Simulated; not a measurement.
# CH3BClN: the cost of one run

Program: an electronic-structure code, Gaussian basis. Level of theory: PBE0-D4/def2-TZVP structures, single points in def2-TZVPP, no counterpoise correction. These are calculated values, not measurements.

Levels: SPW92, PBE-D4, BLYP-D4, r2SCAN-D4, B97M-V, PBE0-D4, B3LYP-D4, r2SCAN0-D4, BHLYP-D4, CAM-B3LYP-D4, wB97X-V, wB97M-V, B2PLYP, PBE-QIDH, RPA on PBE, Hartree-Fock, MP2, CCSD, CCSD(T).

Cores are frozen in the correlated methods. B3LYP uses VWN-RPA correlation. B2PLYP carries no dispersion term here.

56 further runs of the same task are left out: 56 set aside as unsound or not needed.

### 1 Where the work starts

The complex: 9 atoms, charge 0, spin multiplicity 1.

Atoms are counted from 1 here; the program's logs count them from 0.

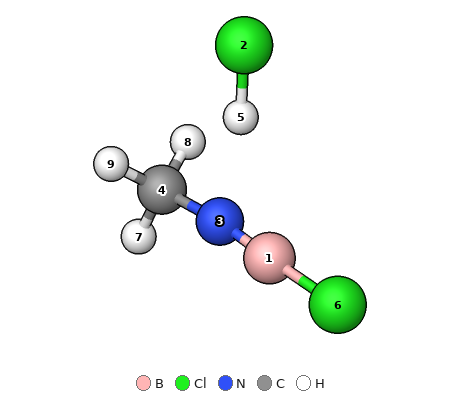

As it starts; boron pink, chlorine green, nitrogen blue, carbon grey, hydrogen white; atoms are numbered from 1 in the order of the file.

Geometry (Å):

```mol
CH4BCl2N
  3D, bonds by distance, orders not assigned

  9  7  0  0  0  0  0  0  0  0999 V2000
   -0.8128   -0.3558    1.3832 B   0  0
   -0.4274   -2.1165   -1.7952 Cl  0  0
   -0.1101    0.2236    0.5431 N   0  0
    0.7097    1.0168   -0.2825 C   0  0
   -0.3907   -1.2837   -0.7999 H   0  0
   -1.7792   -1.1929    2.4859 Cl  0  0
    1.0380    1.9151    0.2470 H   0  0
    0.1734    1.3293   -1.1829 H   0  0
    1.5990    0.4642   -0.5986 H   0  0
  1  3  8  0
  1  6  8  0
  2  5  8  0
  3  4  8  0
  4  7  8  0
  4  8  8  0
  4  9  8  0
M  END
```

Its parts: CH₃BClN holds atoms 1, 3, 4, 6, 7, 8, 9; HCl holds atoms 2, 5. Each part counts its atoms afresh in its own runs.

### 2 Relaxing CH₃BClN alone

Input file relax-a/in.yaml:

```yaml
crystal:
  periodic: [false, false, false]
  atoms:
    - {symbol: B, position_ang: [-0.812809, -0.355807, 1.383217]}
    - {symbol: N, position_ang: [-0.110111, 0.223641, 0.543124]}
    - {symbol: C, position_ang: [0.709722, 1.016810, -0.282547]}
    - {symbol: Cl, position_ang: [-1.779153, -1.192910, 2.485937]}
    - {symbol: H, position_ang: [1.038010, 1.915098, 0.246994]}
    - {symbol: H, position_ang: [0.173353, 1.329297, -1.182920]}
    - {symbol: H, position_ang: [1.598979, 0.464216, -0.598623]}
basis:
  gaussian: {orbitals: def2-TZVP}
hamiltonian: {xc: pbe0, dispersion: d4}
relax: {f_tol: 0.005, max_steps: 200}
```

Launch:

```sh
$ dft run in.yaml --threads 4 --pin off --events-out ev --progress --plain --max-ram 9574MiB
```

What time and memory should one allow on 4 threads of Intel Xeon at 2.50GHz, shared host?

About 37 s, with a peak of 0.46 GiB.
